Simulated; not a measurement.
Consider CuSbF$_{6}$.

```yaml
crystal:
  lattice:
    - [3.45257, 0.00000, 0.00000]
    - [0.00000, 3.45257, 0.00000]
    - [0.00000, 0.00000, 6.57684]
  atoms:
    - { symbol: Cu, position: [0.50000, 0.50000, 0.50000] }
    - { symbol: F, position: [0.50000, 0.50000, 0.00000] }
    - { symbol: F, position: [0.00000, 0.00000, 0.50000] }
    - { symbol: F, position: [0.00000, 0.50000, 0.21957] }
    - { symbol: F, position: [0.50000, 0.00000, 0.78043] }
    - { symbol: F, position: [0.50000, 0.00000, 0.21957] }
    - { symbol: F, position: [0.00000, 0.50000, 0.78043] }
    - { symbol: Sb, position: [0.00000, 0.00000, 0.00000] }
```

Space group P4/mmm; a cell that goes back to a database of computed crystals (as listed there, or changed since), not necessarily the ambient phase; started from the TaNbAl6-123 prototype, which need not be the ambient phase; computed without spin polarisation.

Level of theory: DFT, r2SCAN+rVV10, plane waves, PAW.

What can the converged valence pseudo-density and electron localisation function tell about the bonding?

Answer. Cu–F (2.44 Å): the density is about 0.17 e/Å³ at the midpoint; the ELF is about 0.05 at the midpoint; no shared electron pair shows on this line.
Sb–F (2.44 Å): ρ at the midpoint is about 0.27 e/Å³; the ELF is about 0.15 at the midpoint; no localised pair shows between them.

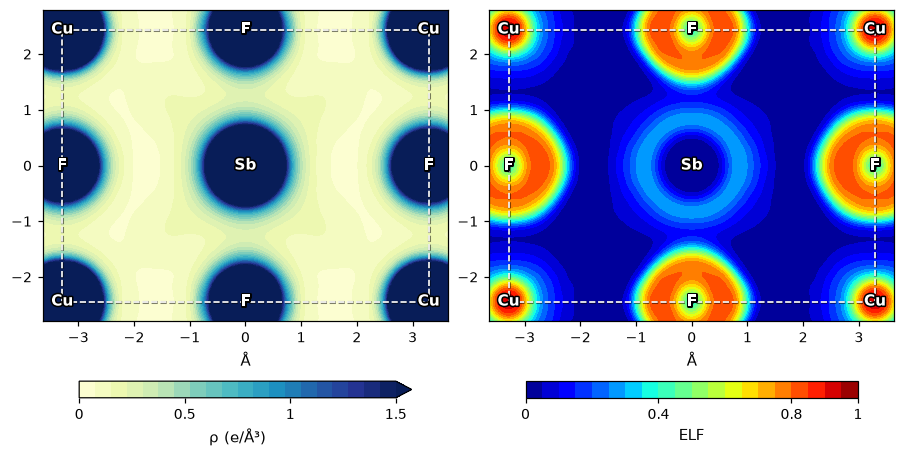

Computed valence pseudo-density and electron localisation function on the (110) plane of the conventional cell, in this order. 

The r2SCAN+rVV10 relaxation behind this (8 atoms in its input) took 37 s (wall time) on 4 threads of Intel Xeon 6975P-C (Granite Rapids), with a peak memory of 0.78 GiB. The command was `dft run input.yaml --threads 4 --pin off --max-ram 4608MiB --backend cpu --events-out ev --progress --plain --runs-dir out`. The host was shared, so the time is rough. The program was a development build.
